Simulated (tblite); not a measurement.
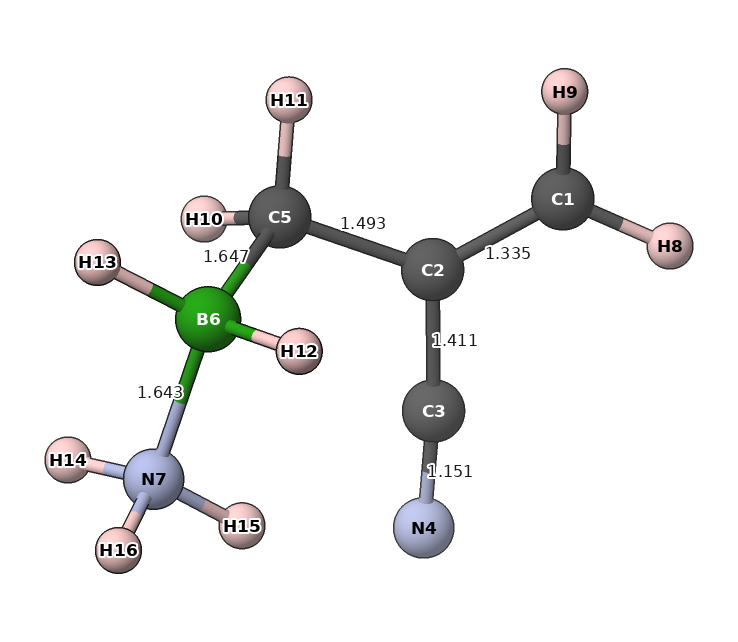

Bond lengths are marked in Å; every bond is drawn as one stick. The computed structure is the end point of a GFN2-xTB optimisation. A GFN2-xTB frequency run at this geometry shows a minimum.

Assign a bond order to each marked bond.

Answer. C1–C2 double; C2–C3 single; C2–C5 single; C3–N4 triple; C5–B6 single; B6–N7 single. This is one Lewis structure.

Write the SMILES.

Answer. C=C(C#N)C[BH2-][NH3+]

The GFN2-xTB harmonic vibrations run behind this (16 atoms in its input) took 0.26 s of wall time on one thread of AMD EPYC 9R45, with a peak memory of 0.18 GiB. The host was shared, so the time is rough.
